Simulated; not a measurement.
# Strength of the C–N bond: C3H5N → CH4N + C2H

Species: C3H5N `C#CNC`, singlet; CH4N (methyl amino radical) `C[NH]`, doublet; C2H `[C]#C`, doublet. 

Shapes, held fixed at every level: PBE0-D4/def2-TZVP. Programs: an electronic-structure code. The zero-point and thermal change to 298 K, harmonic and unscaled (PBE0-D4/def2-TZVP), is -19.1 kJ/mol.

```json
{"level": "HF/def2-TZVPP", "kind": "Hartree–Fock", "ΔH(298 K) (kJ/mol)": "+329.5"}
{"level": "PBE-D4/def2-TZVPP", "kind": "GGA", "ΔH(298 K) (kJ/mol)": "+509.4"}
{"level": "r2SCAN-D4/def2-TZVPP", "kind": "meta-GGA", "ΔH(298 K) (kJ/mol)": "+475.5"}
{"level": "PBE0-D4/def2-TZVPP", "kind": "global hybrid", "ΔH(298 K) (kJ/mol)": "+502.7"}
{"level": "r2SCAN0-D4/def2-TZVPP", "kind": "global hybrid", "ΔH(298 K) (kJ/mol)": "+472.7"}
{"level": "wB97M-V/def2-TZVPP", "kind": "range-separated hybrid", "ΔH(298 K) (kJ/mol)": "+508.7"}
{"level": "wB97X-V/def2-TZVPP", "kind": "range-separated hybrid", "ΔH(298 K) (kJ/mol)": "+506.8"}
{"level": "B2PLYP/def2-TZVPP", "kind": "double hybrid", "ΔH(298 K) (kJ/mol)": "+493.3"}
```

B2PLYP/def2-TZVPP gives ΔH(298 K) = +493.3 kJ/mol; the levels span +329.5 to +509.4. The median of the levels is +498.0. Hartree–Fock misses the correlation of the pair that is broken and comes out low. No measured value is set beside it here. Spin contamination: C2H (⟨S²⟩ up to 1.11). Open shells run unrestricted unless RO is named.

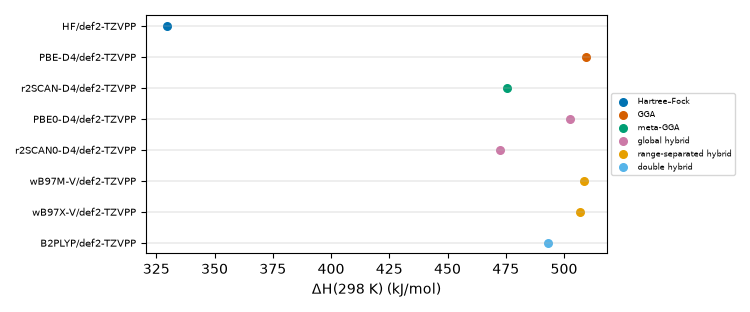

The values of the table, level by level.

Timing: 27 timed runs behind this (inputs of 3 to 9 atoms) took 0.75 to 85 s of wall time each (median 3.1 s), on 2 threads (processor not recorded). Of these: PBE0-D4/def2-TZVPP single point (3 runs), 0.75 to 2.1 s each; PBE0-D4/def2-TZVP vibrational analysis (3 runs), 5.5 to 85 s each. The times give a sense of scale, and aren't a controlled comparison. The program was a development build.
